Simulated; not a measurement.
# Phonon sideband, S = 37.8

A model of a colour centre with displaced harmonic modes; the modes are chosen for illustration and stand for no material. The left panel shows one vibration and how strongly an electronic transition excites it, the right one the spectrum that follows, at 4 K and 150 K. The transition without any vibration lies at 3.835 eV (dashed).

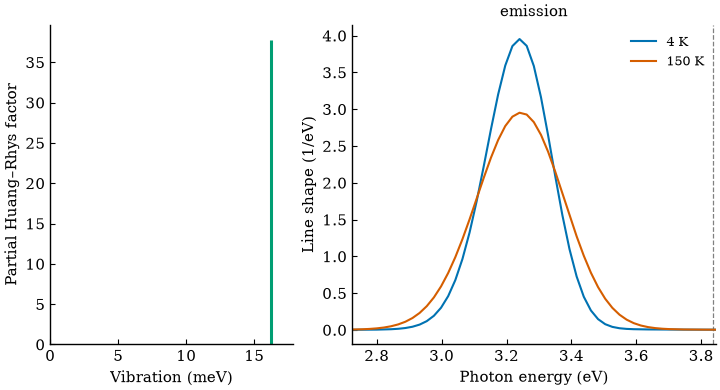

The Huang–Rhys factor is 37.80, the mean number of quanta that the transition leaves behind at low temperature, and the relaxation energy 0.61 eV. At absolute zero the zero-phonon line has a share exp(−37.80) = 3.8 × 10⁻¹⁷ of the line shape, before the factor of the photon energy that emission and absorption add, so the spectrum is all sideband. From 4 K to 150 K the emission's width at half height goes from 220 to 308 meV.

Values given without a source come from calculations.

The run (sum-sidebands (post-processing)) took 0.75 s on 1 thread of Arm Neoverse N1, shared host.
